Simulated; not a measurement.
**Run report: CH7FOSi, molecular dynamics (part 2 of 3)**

Continued. System: CH7FOSi. Method: RKS PBE0-D4/def2-SVP.

Geometry of the input (Å):
```
Si -0.2342  0.2492  -0.5723
O  0.9302  1.0117  0.6506
H  0.3496  -0.4350  -1.7523
H  -1.5246  0.9622  -0.6833
C  -0.6469  -1.2118  0.5512
H  1.1481  1.6917  -0.1641
F  0.5843  1.8591  -1.3172
H  1.6452  0.4632  0.9853
H  0.2163  -1.8533  0.7583
H  -1.3870  -1.8358  0.0383
H  -1.0810  -0.9012  1.5055
```

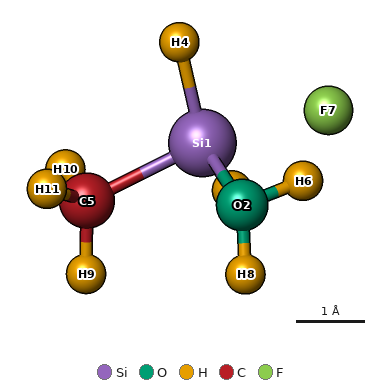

Fig. 1: The geometry at step 14 of the log (ball-and-stick view, seen at a tilt; atoms are numbered from 1 in the order of the input).

### Trajectory as extended XYZ, continued
```
11
Properties=species:S:1:pos:R:3:forces:R:3 step=4 time_fs=1.0 energy=-13776.61306 temperature=1374.2
Si   -0.2339    0.2529   -0.5706   -0.5729   0.2466  -0.1905
O     0.9246    1.0106    0.6529    1.9122  -1.1613   1.1340
H     0.4007   -0.4831   -1.7012   -0.0709   0.0656  -0.1585
H    -1.5491    1.0077   -0.6458    0.4113  -0.3961  -0.0574
C    -0.6466   -1.2170    0.5511    0.1633   1.1701   1.2666
H     1.1562    1.6302   -0.1738    0.1525   0.7133  -0.2687
F     0.5824    1.8608   -1.3240   -0.0148  -0.3618   0.1243
H     1.6948    0.4465    0.9787   -1.5626   1.0154  -0.5812
H     0.2017   -1.8736    0.7592    0.3532  -0.1504   0.0541
H    -1.3342   -1.7973   -0.0322   -0.9744  -0.6887  -0.2826
H    -1.0902   -0.8949    1.5475    0.2032  -0.4526  -1.0400
11
Properties=species:S:1:pos:R:3:forces:R:3 step=5 time_fs=1.2 energy=-13776.54145 temperature=1312.9
Si   -0.2338    0.2539   -0.5701   -0.6503   0.2616  -0.1630
O     0.9233    1.0103    0.6535    2.2409  -1.3652   1.2757
H     0.4135   -0.4951   -1.6887   -0.1072   0.1200  -0.1605
H    -1.5548    1.0187   -0.6364    0.5339  -0.4909  -0.0768
C    -0.6465   -1.2182    0.5511    0.1743   1.3391   1.5040
H     1.1583    1.6157   -0.1767    0.1940   0.8409  -0.2760
F     0.5819    1.8612   -1.3257   -0.0377  -0.4309   0.1061
H     1.7055    0.4435    0.9764   -1.8613   1.1825  -0.6740
H     0.1986   -1.8789    0.7596    0.3679  -0.1321   0.0489
H    -1.3222   -1.7885   -0.0502   -1.1060  -0.7695  -0.2947
H    -1.0923   -0.8938    1.5569    0.2515  -0.5555  -1.2898
11
Properties=species:S:1:pos:R:3:forces:R:3 step=6 time_fs=1.5 energy=-13776.46464 temperature=1247.1
Si   -0.2338    0.2548   -0.5697   -0.7149   0.2696  -0.1353
O     0.9222    1.0099    0.6542    2.5188  -1.5206   1.3810
H     0.4262   -0.5070   -1.6762   -0.1449   0.1762  -0.1601
H    -1.5602    1.0294   -0.6271    0.6459  -0.5796  -0.0972
C    -0.6463   -1.2193    0.5513    0.1714   1.4632   1.6886
H     1.1606    1.6016   -0.1796    0.2292   0.9585  -0.2800
F     0.5814    1.8615   -1.3274   -0.0582  -0.4977   0.0911
H     1.7150    0.4412    0.9737   -2.1063   1.3082  -0.7384
H     0.1956   -1.8843    0.7599    0.3746  -0.1090   0.0419
H    -1.3109   -1.7801   -0.0684   -1.2028  -0.8233  -0.2847
H    -1.0942   -0.8930    1.5655    0.2871  -0.6456  -1.5069
11
Properties=species:S:1:pos:R:3:forces:R:3 step=7 time_fs=1.8 energy=-13776.38669 temperature=1180.2
Si   -0.2338    0.2558   -0.5693   -0.7668   0.2705  -0.1070
O     0.9211    1.0094    0.6550    2.7489  -1.6293   1.4504
H     0.4387   -0.5188   -1.6639   -0.1839   0.2342  -0.1578
H    -1.5652    1.0397   -0.6179    0.7471  -0.6618  -0.1186
C    -0.6462   -1.2203    0.5516    0.1530   1.5418   1.8167
H     1.1631    1.5882   -0.1828    0.2570   1.0648  -0.2790
F     0.5810    1.8619   -1.3291   -0.0760  -0.5619   0.0792
H     1.7233    0.4396    0.9705   -2.3000   1.3952  -0.7768
H     0.1929   -1.8897    0.7603    0.3734  -0.0811   0.0332
H    -1.3003   -1.7723   -0.0868   -1.2635  -0.8492  -0.2484
H    -1.0960   -0.8927    1.5732    0.3107  -0.7232  -1.6919
11
Properties=species:S:1:pos:R:3:forces:R:3 step=8 time_fs=2.0 energy=-13776.31102 temperature=1115.3
Si   -0.2338    0.2567   -0.5689   -0.8063   0.2645  -0.0777
O     0.9201    1.0089    0.6558    2.9337  -1.6937   1.4845
H     0.4512   -0.5305   -1.6516   -0.2238   0.2934  -0.1541
H    -1.5697    1.0496   -0.6087    0.8376  -0.7374  -0.1407
C    -0.6461   -1.2213    0.5519    0.1190   1.5766   1.8869
H     1.1656    1.5754   -0.1861    0.2762   1.1589  -0.2712
F     0.5805    1.8622   -1.3307   -0.0909  -0.6234   0.0704
H     1.7301    0.4390    0.9669   -2.4444   1.4465  -0.7917
H     0.1904   -1.8952    0.7607    0.3647  -0.0488   0.0225
H    -1.2905   -1.7650   -0.1053   -1.2887  -0.8480  -0.1834
H    -1.0976   -0.8928    1.5799    0.3230  -0.7885  -1.8454
11
Properties=species:S:1:pos:R:3:forces:R:3 step=9 time_fs=2.2 energy=-13776.24026 temperature=1054.6
Si   -0.2338    0.2577   -0.5685   -0.8339   0.2519  -0.0471
O     0.9192    1.0083    0.6567    3.0755  -1.7158   1.4842
H     0.4636   -0.5420   -1.6395   -0.2644   0.3534  -0.1498
H    -1.5738    1.0591   -0.5996    0.9175  -0.8062  -0.1634
C    -0.6460   -1.2222    0.5523    0.0708   1.5708   1.8994
H     1.1684    1.5633   -0.1896    0.2860   1.2403  -0.2556
F     0.5800    1.8625   -1.3324   -0.1029  -0.6820   0.0645
H     1.7356    0.4391    0.9628   -2.5413   1.4641  -0.7851
H     0.1881   -1.9007    0.7611    0.3490  -0.0125   0.0101
H    -1.2814   -1.7582   -0.1239   -1.2809  -0.8221  -0.0888
H    -1.0990   -0.8933    1.5855    0.3247  -0.8419  -1.9684
11
Properties=species:S:1:pos:R:3:forces:R:3 step=10 time_fs=2.5 energy=-13776.17621 temperature=999.6
Si   -0.2339    0.2587   -0.5681   -0.8500   0.2330  -0.0148
O     0.9185    1.0077    0.6576    3.1756  -1.6972   1.4501
H     0.4758   -0.5532   -1.6274   -0.3053   0.4139  -0.1452
H    -1.5773    1.0680   -0.5907    0.9869  -0.8682  -0.1864
C    -0.6458   -1.2230    0.5529    0.0114   1.5290   1.8565
H     1.1713    1.5519   -0.1933    0.2858   1.3089  -0.2313
F     0.5795    1.8628   -1.3341   -0.1118  -0.7376   0.0616
H     1.7395    0.4402    0.9583   -2.5918   1.4497  -0.7585
H     0.1860   -1.9063    0.7615    0.3271   0.0273  -0.0041
H    -1.2731   -1.7519   -0.1426   -1.2444  -0.7749   0.0339
H    -1.1002   -0.8943    1.5900    0.3165  -0.8839  -2.0619
11
Properties=species:S:1:pos:R:3:forces:R:3 step=11 time_fs=2.8 energy=-13776.11984 temperature=951.2
Si   -0.2339    0.2597   -0.5676   -0.8552   0.2083   0.0195
O     0.9178    1.0070    0.6586    3.2339  -1.6394   1.3833
H     0.4878   -0.5643   -1.6154   -0.3462   0.4744  -0.1408
H    -1.5802    1.0765   -0.5818    1.0461  -0.9234  -0.2097
C    -0.6457   -1.2237    0.5535   -0.0551   1.4567   1.7622
H     1.1744    1.5413   -0.1970    0.2753   1.3649  -0.1979
F     0.5790    1.8631   -1.3358   -0.1175  -0.7901   0.0613
H     1.7418    0.4421    0.9533   -2.5959   1.4043  -0.7132
H     0.1841   -1.9118    0.7619    0.2997   0.0700  -0.0199
H    -1.2655   -1.7460   -0.1612   -1.1842  -0.7109   0.1819
H    -1.1012   -0.8959    1.5931    0.2990  -0.9148  -2.1268
11
Properties=species:S:1:pos:R:3:forces:R:3 step=12 time_fs=3.0 energy=-13776.07140 temperature=909.5
Si   -0.2340    0.2607   -0.5672   -0.8501   0.1781   0.0559
O     0.9173    1.0062    0.6596    3.2493  -1.5432   1.2850
H     0.4996   -0.5750   -1.6035   -0.3867   0.5344  -0.1371
H    -1.5825    1.0844   -0.5730    1.0955  -0.9719  -0.2329
C    -0.6455   -1.2244    0.5542   -0.1241   1.3599   1.6213
H     1.1776    1.5315   -0.2009    0.2546   1.4088  -0.1557
F     0.5785    1.8634   -1.3374   -0.1201  -0.8394   0.0636
H     1.7426    0.4449    0.9478   -2.5526   1.3279  -0.6499
H     0.1824   -1.9173    0.7624    0.2678   0.1150  -0.0370
H    -1.2586   -1.7406   -0.1798   -1.1059  -0.6346   0.3507
H    -1.1020   -0.8980    1.5951    0.2723  -0.9349  -2.1638
11
Properties=species:S:1:pos:R:3:forces:R:3 step=13 time_fs=3.2 energy=-13776.03044 temperature=874.2
Si   -0.2341    0.2617   -0.5668   -0.8353   0.1431   0.0947
O     0.9169    1.0053    0.6607    3.2193  -1.4089   1.1563
H     0.5111   -0.5855   -1.5917   -0.4265   0.5936  -0.1345
H    -1.5841    1.0918   -0.5644    1.1352  -1.0138  -0.2561
C    -0.6454   -1.2250    0.5550   -0.1910   1.2442   1.4396
H     1.1810    1.5226   -0.2049    0.2240   1.4416  -0.1053
F     0.5780    1.8636   -1.3391   -0.1197  -0.8854   0.0682
H     1.7419    0.4484    0.9420   -2.4601   1.2198  -0.5693
H     0.1809   -1.9227    0.7627    0.2325   0.1615  -0.0553
H    -1.2524   -1.7355   -0.1981   -1.0152  -0.5510   0.5348
H    -1.1027   -0.9007    1.5957    0.2369  -0.9448  -2.1731
11
Properties=species:S:1:pos:R:3:forces:R:3 step=14 time_fs=3.5 energy=-13775.99597 temperature=844.5
Si   -0.2342    0.2626   -0.5664   -0.8113   0.1036   0.1361
O     0.9167    1.0045    0.6618    3.1405  -1.2362   0.9988
H     0.5224   -0.5955   -1.5800   -0.4653   0.6515  -0.1334
H    -1.5851    1.0985   -0.5560    1.1657  -1.0492  -0.2790
C    -0.6453   -1.2255    0.5559   -0.2512   1.1152   1.2226
H     1.1845    1.5145   -0.2090    0.1840   1.4640  -0.0477
F     0.5775    1.8638   -1.3408   -0.1163  -0.9281   0.0751
H     1.7397    0.4527    0.9358   -2.3156   1.0789  -0.4716
H     0.1795   -1.9280    0.7631    0.1947   0.2088  -0.0743
H    -1.2469   -1.7308   -0.2161   -0.9176  -0.4642   0.7283
H    -1.1032   -0.9040    1.5950    0.1924  -0.9444  -2.1549
11
Properties=species:S:1:pos:R:3:forces:R:3 step=15 time_fs=3.8 energy=-13775.96652 temperature=819.1
Si   -0.2343    0.2636   -0.5660   -0.7786   0.0602   0.1800
O     0.9165    1.0035    0.6629    3.0086  -1.0247   0.8144
H     0.5335   -0.6052   -1.5683   -0.5029   0.7078  -0.1339
H    -1.5853    1.1046   -0.5477    1.1871  -1.0781  -0.3017
C    -0.6452   -1.2260    0.5568   -0.3009   0.9776   0.9758
H     1.1882    1.5074   -0.2131    0.1356   1.4772   0.0156
F     0.5770    1.8639   -1.3424   -0.1102  -0.9675   0.0841
H     1.7361    0.4576    0.9294   -2.1156   0.9035  -0.3570
H     0.1782   -1.9332    0.7634    0.1555   0.2562  -0.0939
H    -1.2418   -1.7263   -0.2337   -0.8176  -0.3780   0.9256
H    -1.1036   -0.9078    1.5930    0.1389  -0.9341  -2.1090
11
Properties=species:S:1:pos:R:3:forces:R:3 step=16 time_fs=4.0 energy=-13775.94024 temperature=796.4
Si   -0.2344    0.2646   -0.5655   -0.7375   0.0132   0.2266
O     0.9165    1.0026    0.6641    2.8192  -0.7737   0.6050
H     0.5442   -0.6145   -1.5567   -0.5390   0.7619  -0.1363
H    -1.5849    1.1101   -0.5396    1.1997  -1.1006  -0.3239
C    -0.6451   -1.2264    0.5578   -0.3368   0.8351   0.7037
H     1.1919    1.5010   -0.2171    0.0798   1.4823   0.0831
F     0.5764    1.8641   -1.3441   -0.1014  -1.0035   0.0949
H     1.7312    0.4631    0.9227   -1.8566   0.6920  -0.2258
H     0.1770   -1.9382    0.7636    0.1159   0.3029  -0.1136
H    -1.2373   -1.7221   -0.2507   -0.7191  -0.2956   1.1211
H    -1.1039   -0.9121    1.5898    0.0758  -0.9140  -2.0348
11
Properties=species:S:1:pos:R:3:forces:R:3 step=17 time_fs=4.2 energy=-13775.91503 temperature=774.6
Si   -0.2346    0.2656   -0.5651   -0.6885  -0.0368   0.2758
O     0.9166    1.0016    0.6654    2.5682  -0.4827   0.3733
H     0.5546   -0.6233   -1.5452   -0.5733   0.8137  -0.1408
H    -1.5837    1.1149   -0.5317    1.2035  -1.1168  -0.3457
C    -0.6450   -1.2268    0.5588   -0.3564   0.6909   0.4100
H     1.1957    1.4956   -0.2212    0.0179   1.4801   0.1531
F     0.5759    1.8642   -1.3458   -0.0903  -1.0361   0.1074
H     1.7253    0.4690    0.9159   -1.5358   0.4429  -0.0786
H     0.1759   -1.9430    0.7638    0.0771   0.3482  -0.1330
H    -1.2331   -1.7181   -0.2671   -0.6251  -0.2193   1.3102
H    -1.1042   -0.9170    1.5854    0.0027  -0.8840  -1.9318
11
Properties=species:S:1:pos:R:3:forces:R:3 step=18 time_fs=4.5 energy=-13775.88870 temperature=751.8
Si   -0.2348    0.2666   -0.5647   -0.6319  -0.0896   0.3275
O     0.9167    1.0005    0.6666    2.2532  -0.1521   0.1224
H     0.5647   -0.6316   -1.5338   -0.6056   0.8626  -0.1476
H    -1.5818    1.1190   -0.5240    1.1986  -1.1267  -0.3668
C    -0.6450   -1.2271    0.5598   -0.3579   0.5473   0.0977
H     1.1995    1.4911   -0.2251   -0.0487   1.4717   0.2241
F     0.5754    1.8642   -1.3474   -0.0770  -1.0653   0.1215
H     1.7184    0.4751    0.9091   -1.1519   0.1558   0.0832
H     0.1748   -1.9477    0.7639    0.0398   0.3912  -0.1518
H    -1.2294   -1.7142   -0.2827   -0.5376  -0.1506   1.4888
H    -1.1045   -0.9225    1.5798   -0.0810  -0.8443  -1.7991
11
Properties=species:S:1:pos:R:3:forces:R:3 step=19 time_fs=4.8 energy=-13775.85917 temperature=726.4
Si   -0.2350    0.2676   -0.5642   -0.5677  -0.1447   0.3815
O     0.9170    0.9995    0.6678    1.8747   0.2161  -0.1437
H     0.5744   -0.6394   -1.5225   -0.6358   0.9085  -0.1566
H    -1.5792    1.1225   -0.5165    1.1850  -1.1303  -0.3873
C    -0.6449   -1.2274    0.5608   -0.3402   0.4058  -0.2312
H     1.2032    1.4874   -0.2289   -0.1185   1.4578   0.2947
F     0.5749    1.8643   -1.3491   -0.0620  -1.0910   0.1369
H     1.7108    0.4814    0.9023   -0.7064  -0.1678   0.2576
H     0.1738   -1.9521    0.7639    0.0050   0.4314  -0.1696
H    -1.2260   -1.7103   -0.2973   -0.4582  -0.0907   1.6539
H    -1.1048   -0.9284    1.5731   -0.1760  -0.7951  -1.6362
11
Properties=species:S:1:pos:R:3:forces:R:3 step=20 time_fs=5.0 energy=-13775.82477 temperature=696.7
Si   -0.2352    0.2686   -0.5638   -0.4962  -0.2021   0.4377
O     0.9173    0.9985    0.6690    1.4379   0.6173  -0.4199
H     0.5837   -0.6467   -1.5113   -0.6636   0.9510  -0.1680
H    -1.5759    1.1252   -0.5093    1.1627  -1.1274  -0.4070
C    -0.6449   -1.2277    0.5619   -0.3027   0.2679  -0.5752
H     1.2069    1.4847   -0.2325   -0.1900   1.4388   0.3636
F     0.5744    1.8643   -1.3507   -0.0455  -1.1134   0.1534
H     1.7028    0.4875    0.8957   -0.2056  -0.5237   0.4411
H     0.1727   -1.9563    0.7639   -0.0267   0.4681  -0.1860
H    -1.2228   -1.7066   -0.3110   -0.3875  -0.0399   1.8032
H    -1.1052   -0.9349    1.5654   -0.2827  -0.7366  -1.4428
11
Properties=species:S:1:pos:R:3:forces:R:3 step=21 time_fs=5.2 energy=-13775.78458 temperature=662.2
Si   -0.2354    0.2696   -0.5633   -0.4174  -0.2613   0.4957
O     0.9177    0.9975    0.6703    0.9541   1.0432  -0.6996
H     0.5926   -0.6534   -1.5002   -0.6891   0.9899  -0.1818
H    -1.5718    1.1273   -0.5022    1.1314  -1.1182  -0.4259
C    -0.6449   -1.2280    0.5629   -0.2456   0.1344  -0.9327
H     1.2105    1.4827   -0.2359   -0.2618   1.4153   0.4299
F     0.5738    1.8642   -1.3524   -0.0280  -1.1323   0.1707
H     1.6947    0.4933    0.8893    0.3382  -0.9037   0.6284
H     0.1717   -1.9601    0.7637   -0.0544   0.5007  -0.2007
H    -1.2199   -1.7028   -0.3236   -0.3259   0.0014   1.9350
H    -1.1058   -0.9417    1.5569   -0.4016  -0.6694  -1.2190
11
Properties=species:S:1:pos:R:3:forces:R:3 step=22 time_fs=5.5 energy=-13775.73877 temperature=622.9
Si   -0.2356    0.2706   -0.5629   -0.3313  -0.3223   0.5553
O     0.9181    0.9965    0.6714    0.4425   1.4810  -0.9748
H     0.6011   -0.6595   -1.4891   -0.7120   1.0248  -0.1980
H    -1.5672    1.1288   -0.4955    1.0911  -1.1023  -0.4438
C    -0.6449   -1.2283    0.5638   -0.1696   0.0063  -1.3019
H     1.2139    1.4817   -0.2391   -0.3324   1.3874   0.4929
F     0.5733    1.8642   -1.3540   -0.0097  -1.1477   0.1888
H     1.6868    0.4986    0.8833    0.9050  -1.2951   0.8128
H     0.1706   -1.9637    0.7633   -0.0777   0.5287  -0.2134
H    -1.2172   -1.6991   -0.3351   -0.2734   0.0334   2.0483
H    -1.1067   -0.9490    1.5477   -0.5326  -0.5942  -0.9661
11
Properties=species:S:1:pos:R:3:forces:R:3 step=23 time_fs=5.8 energy=-13775.68887 temperature=580.1
Si   -0.2358    0.2716   -0.5624   -0.2378  -0.3848   0.6161
O     0.9185    0.9956    0.6726   -0.0696   1.9130  -1.2360
H     0.6092   -0.6650   -1.4782   -0.7322   1.0556  -0.2166
H    -1.5618    1.1296   -0.4890    1.0415  -1.0798  -0.4608
C    -0.6449   -1.2285    0.5647   -0.0759  -0.1151  -1.6799
H     1.2171    1.4814   -0.2419   -0.4003   1.3552   0.5522
F     0.5728    1.8641   -1.3556    0.0089  -1.1597   0.2071
H     1.6794    0.5031    0.8778    1.4665  -1.6799   0.9858
H     0.1694   -1.9670    0.7629   -0.0960   0.5516  -0.2238
H    -1.2146   -1.6953   -0.3453   -0.2298   0.0563   2.1425
H    -1.1078   -0.9566    1.5378   -0.6752  -0.5123  -0.6865
11
Properties=species:S:1:pos:R:3:forces:R:3 step=24 time_fs=6.0 energy=-13775.63781 temperature=536.4
Si   -0.2360    0.2725   -0.5619   -0.1370  -0.4489   0.6776
O     0.9190    0.9948    0.6737   -0.5475   2.3170  -1.4727
H     0.6169   -0.6698   -1.4675   -0.7498   1.0820  -0.2375
H    -1.5558    1.1297   -0.4828    0.9822  -1.0503  -0.4767
C    -0.6449   -1.2288    0.5655    0.0333  -0.2285  -2.0628
H     1.2201    1.4820   -0.2444   -0.4645   1.3187   0.6075
F     0.5722    1.8639   -1.3572    0.0273  -1.1684   0.2256
H     1.6729    0.5066    0.8729    1.9877  -2.0358   1.1377
H     0.1682   -1.9699    0.7623   -0.1089   0.5691  -0.2317
H    -1.2122   -1.6915   -0.3543   -0.1947   0.0704   2.2171
H    -1.1094   -0.9645    1.5276   -0.8280  -0.4252  -0.3841
```

Time and hardware: the run behind this (11 atoms in its input) took 43 s (wall time) on 4 threads of Arm Neoverse V1. Launch command: `dft run in.yaml --threads 4 --pin off --events-out ev --progress --plain --max-ram 9574MiB`. The host was shared, so the time is rough. The program was a development build.
